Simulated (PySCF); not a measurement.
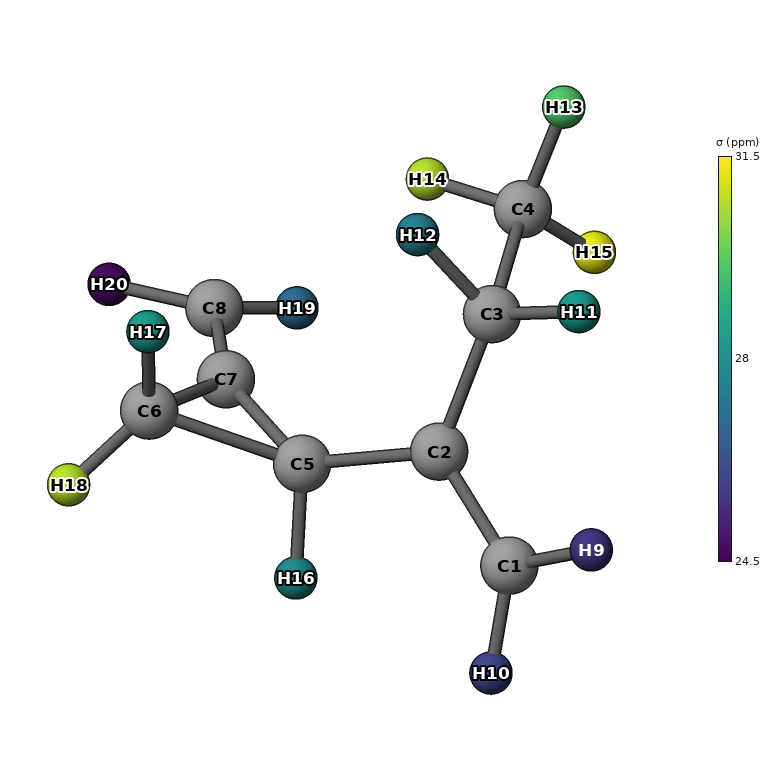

Atoms are coloured by their isotropic NMR shieldings (H only, the others grey). Geometry: a frame of a GFN2-xTB molecular-dynamics simulation, not a minimum. Properties computed with GIAO PBE0/pcSseg-1 NMR shielding, non-relativistic, gas phase (PySCF 2.14.0).

List the isotropic NMR shieldings of the H atoms.

| atom | σ (ppm) |
| --- | --- |
| H9 | 25.60 |
| H10 | 26.02 |
| H11 | 28.22 |
| H12 | 27.48 |
| H13 | 29.59 |
| H14 | 30.69 |
| H15 | 31.21 |
| H16 | 27.85 |
| H17 | 28.30 |
| H18 | 30.70 |
| H19 | 26.92 |
| H20 | 24.77 |

Run time: the PBE0/pcSseg-1 NMR shielding run behind this (20 atoms in its input) needed 89 s of wall time on one thread (processor not recorded).
